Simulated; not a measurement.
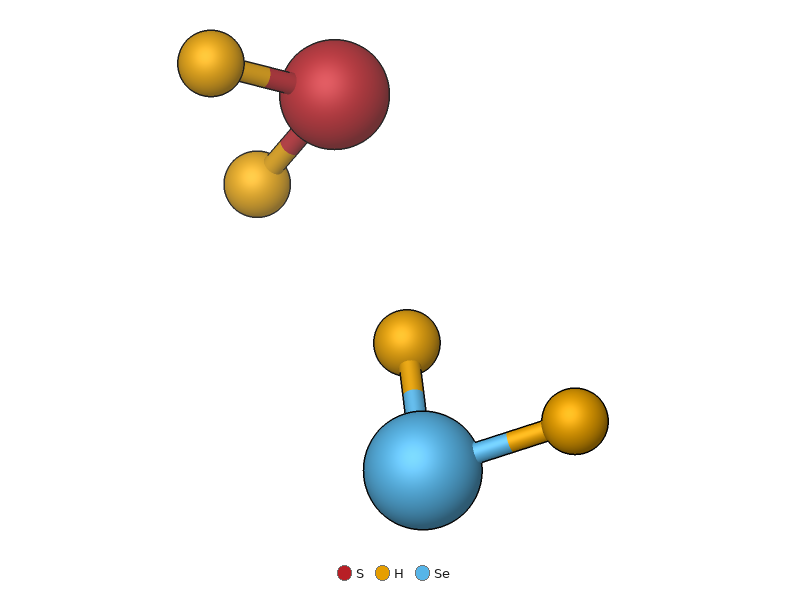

Geometry: a pair of rigid molecules at a changed separation. Method: RKS PBE0-D4/def2-TZVPPD.

Q: Give the HOMO energy (Kohn–Sham orbital) at this level.

A: −6.95 eV.

Q: What is the LUMO energy (Kohn–Sham orbital)?

A: −0.28 eV.

Cost: the PBE0-D4/def2-TZVPPD run behind this (6 atoms in its input) needed 2.4 s of wall time on 2 threads of Arm Neoverse V1. The host was shared, so the time is rough. The program was a development build.
